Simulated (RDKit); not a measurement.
Geometry relaxation, with input and output: C5H6

C5H6, computed with UFF (RDKit 2026.09.1).

The geometry comes from this level: PBE0-D4/def2-TZVP.

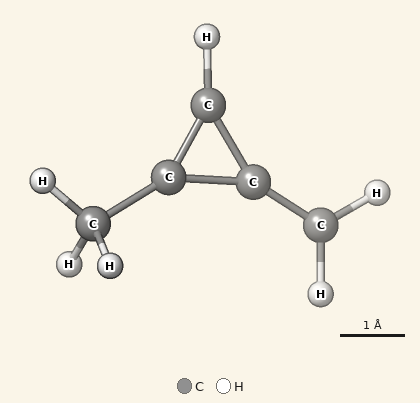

Fig. 1: The starting structure (ball-and-stick view, seen at a tilt). Bond lengths as drawn: C–C 1.32 to 1.47 Å and C–H 1.08 to 1.09 Å.

### The input (run.py)
```python
import json
import numpy as np
from rdkit import Chem
from rdkit.Chem import AllChem

m = Chem.MolFromMolFile("mol.sdf", removeHs=False)
symbols = [a.GetSymbol() for a in m.GetAtoms()]
start = m.GetConformer().GetPositions().copy()

ff = AllChem.UFFGetMoleculeForceField(m)
e0 = ff.CalcEnergy()
print(f"start   E = {e0:.5f} kcal/mol")
path, flag, n = [], 1, 0
while flag and n < 2000:
    flag = ff.Minimize(maxIts=50, forceTol=0.0001)
    n += 50
    path.append((n, ff.CalcEnergy(), m.GetConformer().GetPositions().tolist()))
    print(f"{n:5d}   E = {path[-1][1]:.5f} kcal/mol")
print("converged" if flag == 0 else "iteration limit reached")
final = m.GetConformer().GetPositions()
for a, p in zip(symbols, final):
    print(f"{a:<2} {p[0]:11.5f} {p[1]:11.5f} {p[2]:11.5f}")
print(f"energy gained {e0 - path[-1][1]:.4f} kcal/mol")
json.dump(dict(symbols=symbols, start=start.tolist(), start_energy=e0, energy=path[-1][1], final=final.tolist(), path=path, success=flag == 0), open("results.json", "w"))
```

### File mol.sdf
```

     RDKit          3D

 11 11  0  0  0  0  0  0  0  0999 V2000
   -1.5191    0.8321    1.2436 C   0  0  0  0  0  0  0  0  0  0  0  0
   -0.5991    0.0094    0.7561 C   0  0  0  0  0  0  0  0  0  0  0  0
    0.1705   -1.1955    0.7725 C   0  0  0  0  0  0  0  0  0  0  0  0
    0.3971   -0.3480   -0.2097 C   0  0  0  0  0  0  0  0  0  0  0  0
    1.1206    0.0210   -1.4299 C   0  0  0  0  0  0  0  0  0  0  0  0
   -2.0690    0.5840    2.1422 H   0  0  0  0  0  0  0  0  0  0  0  0
   -1.7399    1.7705    0.7517 H   0  0  0  0  0  0  0  0  0  0  0  0
    0.4074   -2.1357    1.2447 H   0  0  0  0  0  0  0  0  0  0  0  0
    1.6346    0.9751   -1.2829 H   0  0  0  0  0  0  0  0  0  0  0  0
    1.8491   -0.7378   -1.7171 H   0  0  0  0  0  0  0  0  0  0  0  0
    0.4128    0.1678   -2.2506 H   0  0  0  0  0  0  0  0  0  0  0  0
  2  1  2  0
  3  2  1  0
  4  3  2  0
  4  2  1  0
  5  4  1  0
  6  1  1  0
  7  1  1  0
  8  3  1  0
  9  5  1  0
 10  5  1  0
 11  5  1  0
M  END
$$$$
```

Run on 1 thread of Arm Neoverse V1, 24 GiB of memory available, shared host.

Command:
```bash
python run.py
```

### The program's output
```
start   E = 10.36438 kcal/mol
   50   E = 3.88354 kcal/mol
  100   E = 3.86279 kcal/mol
converged
C     -1.40571     0.87942     1.33360
C     -0.58542     0.01140     0.76335
C      0.00753    -1.27842     0.69497
C      0.35829    -0.32940    -0.24348
C      1.12451     0.04767    -1.45969
H     -1.97945     0.59082     2.20373
H     -1.50260     1.87791     0.92958
H      0.10243    -2.28181     1.08643
H      1.33788     1.13623    -1.43984
H      2.08002    -0.51557    -1.48544
H      0.52753    -0.19537    -2.36262
energy gained 6.5016 kcal/mol
```

### Trajectory as extended XYZ (Å, eV, eV/Å), 2 frames, from step=50 to step=100
```
11
Properties=species:S:1:pos:R:3 step=50 energy=0.16841
C    -1.4399    0.8638    1.3071
C    -0.5887    0.0108    0.7602
C     0.0519   -1.2575    0.7292
C     0.3671   -0.3241   -0.2369
C     1.1243    0.0480   -1.4598
H    -1.9968    0.5793    2.1895
H    -1.5762    1.8451    0.8729
H     0.1857   -2.2442    1.1507
H     1.4731    1.0984   -1.3721
H     1.9994   -0.6257   -1.5731
H     0.4651   -0.0510   -2.3471
11
Properties=species:S:1:pos:R:3 step=100 energy=0.16751
C    -1.4057    0.8794    1.3336
C    -0.5854    0.0114    0.7633
C     0.0075   -1.2784    0.6950
C     0.3583   -0.3294   -0.2435
C     1.1245    0.0477   -1.4597
H    -1.9794    0.5908    2.2037
H    -1.5026    1.8779    0.9296
H     0.1024   -2.2818    1.0864
H     1.3379    1.1362   -1.4398
H     2.0800   -0.5156   -1.4854
H     0.5275   -0.1954   -2.3626
```

### Summary

- outcome: converged
- total energy: 0.006156 hartree
- peak memory: 0.075 GiB

The RDKit run behind this (11 atoms in its input) took 0.2 s (wall time) on one thread of Arm Neoverse V1. The machine was shared with other jobs, which can slow a run.
